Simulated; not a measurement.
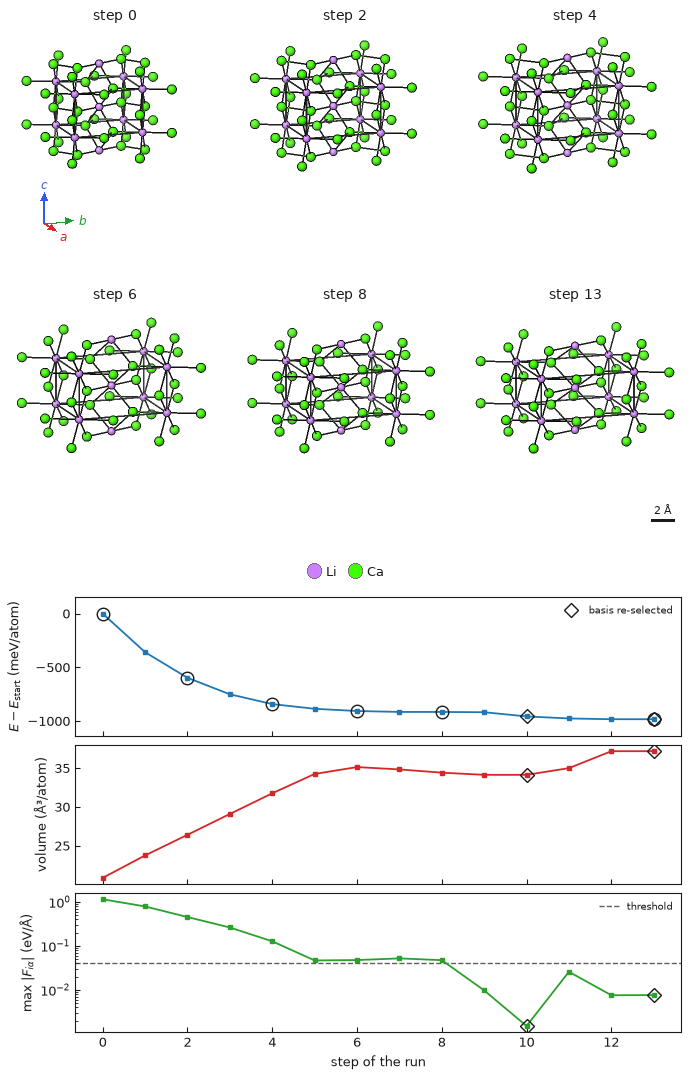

Frames of a relaxation of crystalline LiCa2 (built on the marcasite_58 type) (coarse preliminary run), marked on the history of the run. Style: ball-and-stick. Shown: the cell of the calculation, slightly off an axis.

Case: marcasite type (Pnnm, No. 58).

The calculation used DFT PBE, scalar-relativistic, plane waves, PAW.

Input
```yaml
crystal:
  lattice:
    - [5.1247374214, 0.0, 0.0]
    - [0.0, 6.2547024741, 0.0]
    - [0.0, 0.0, 3.9046057697]
  atoms:
    - { symbol: Li, position: [0.0, 0.0, 0.0] }
    - { symbol: Li, position: [0.5, 0.5, 0.5] }
    - { symbol: Ca, position: [0.2004, 0.3787, 0.0] }
    - { symbol: Ca, position: [0.7996, 0.6213, 0.0] }
    - { symbol: Ca, position: [0.7004, 0.1213, 0.5] }
    - { symbol: Ca, position: [0.2996, 0.8787, 0.5] }
basis:
  ecutwfc: 420
kpoints:
  mp_grid: { grid: [4, 4, 4] }
hamiltonian:
  xc: pbe
scf:
  occupations: { method: gaussian, width: 0.1 }
  lower_state_search: "off"
output:
  forces: true
  stress: true
  eigenvalues: true
relax:
  adjacent_minimum: "off"
  f_tol: 0.04
  max_steps: 70
  cell: { stress_tol: 0.4 }
```

Run as
```bash
dft run input.yaml --threads 1 --pin off --max-ram 2560MiB --backend cpu --events-out ev --progress --plain --runs-dir out
```

> What happens along the run?

After 11 accepted moves (13 points after the start) the energy has fallen by 982 meV per atom. The largest force component goes from 1.2 to 0.0076 eV/Å. The pressure goes from 21.36 to 0.04 GPa. The SCF was repeated twice at an unchanged geometry on a basis and grid sized afresh for the cell, which shifted the energy by 38.9 meV per atom at most. The largest moves relative to the cell, 0.44 Å, are those of Ca3, Ca4, Ca5 and Ca6. Ca5 goes along [−1 2 0]. Li stays in place. Cell: a 5.125 → 6.891 Å (+34.5 %), b 6.255 → 8.572 Å (+37.1 %), c 3.905 → 3.778 Å (−3.3 %). Volume +78.3 %. Among the contacts that change: Ca3–Ca4 3.425 → 5.281 Å, Ca3–Ca4 (another image) 2.554 → 3.822 Å, Li1–Ca5 2.597 → 3.246 Å, Li1–Ca3 2.582 → 3.093 Å. Near contacts open: Ca3–Ca4 (2.55 → 3.82 Å), Ca5–Ca6 (2.55 → 3.82 Å). Among the angles between lasting bonds that change: Ca5–Li1–Ca6 82.5° → 108.8°, Ca5–Li1–Ca5 97.5° → 71.2°, Li2–Ca3–Li2 97.5° → 71.2°. The space group stays Pnnm (No. 58). Cost: 3 min on 1 thread of Intel(R) Xeon(R) Platinum 8259CL CPU @ 2.50GHz (Skylake/Cascade Lake) (shared host), peak memory 0.56 GiB. Energy changes below include the shifts from bases selected anew. From step 0 to 2: Ca atoms move most (0.13 Å), volume +26.6 %, energy −597 meV per atom. From step 2 to 4: Ca atoms move most (0.11 Å), volume +20.3 %, energy −245 meV per atom. From step 4 to 6: Ca atoms move most (0.12 Å), volume +10.6 %, energy −64.5 meV per atom. From step 6 to 8: Ca atoms move most (0.09 Å), volume −2.0 %, energy −8.8 meV per atom. From step 8 to 13: Ca atoms move most (0.10 Å), volume +8.0 %, energy −67.6 meV per atom.

```json
{"step": "0", "E − E(0), meV/atom": "0.00", "largest force component, eV/Å": "1.1503", "pressure, GPa": "21.36", "volume, Å³/atom": "20.860", "note": ""}
{"step": "1", "E − E(0), meV/atom": "-358.68", "largest force component, eV/Å": "0.7915", "pressure, GPa": "13.87", "volume, Å³/atom": "23.757", "note": ""}
{"step": "2", "E − E(0), meV/atom": "-596.84", "largest force component, eV/Å": "0.4545", "pressure, GPa": "9.35", "volume, Å³/atom": "26.413", "note": ""}
{"step": "3", "E − E(0), meV/atom": "-750.47", "largest force component, eV/Å": "0.2632", "pressure, GPa": "5.82", "volume, Å³/atom": "29.097", "note": ""}
{"step": "4", "E − E(0), meV/atom": "-841.49", "largest force component, eV/Å": "0.1275", "pressure, GPa": "3.10", "volume, Å³/atom": "31.763", "note": ""}
{"step": "5", "E − E(0), meV/atom": "-885.21", "largest force component, eV/Å": "0.0468", "pressure, GPa": "0.98", "volume, Å³/atom": "34.256", "note": ""}
{"step": "6", "E − E(0), meV/atom": "-905.98", "largest force component, eV/Å": "0.0478", "pressure, GPa": "-0.12", "volume, Å³/atom": "35.142", "note": ""}
{"step": "7", "E − E(0), meV/atom": "-914.46", "largest force component, eV/Å": "0.0521", "pressure, GPa": "-0.43", "volume, Å³/atom": "34.841", "note": ""}
{"step": "8", "E − E(0), meV/atom": "-914.74", "largest force component, eV/Å": "0.0475", "pressure, GPa": "-0.19", "volume, Å³/atom": "34.424", "note": ""}
{"step": "9", "E − E(0), meV/atom": "-917.31", "largest force component, eV/Å": "0.0098", "pressure, GPa": "0.07", "volume, Å³/atom": "34.143", "note": ""}
{"step": "10", "E − E(0), meV/atom": "-956.21", "largest force component, eV/Å": "0.0015", "pressure, GPa": "1.55", "volume, Å³/atom": "34.143", "note": "same geometry, new basis"}
{"step": "11", "E − E(0), meV/atom": "-975.34", "largest force component, eV/Å": "0.0259", "pressure, GPa": "0.96", "volume, Å³/atom": "35.007", "note": ""}
{"step": "12", "E − E(0), meV/atom": "-982.21", "largest force component, eV/Å": "0.0076", "pressure, GPa": "0.04", "volume, Å³/atom": "37.191", "note": ""}
{"step": "13", "E − E(0), meV/atom": "-982.31", "largest force component, eV/Å": "0.0076", "pressure, GPa": "0.04", "volume, Å³/atom": "37.191", "note": "same geometry, new basis"}
```

Limits of the set-up: the k-point mesh may be coarse for a cell with partly filled bands.
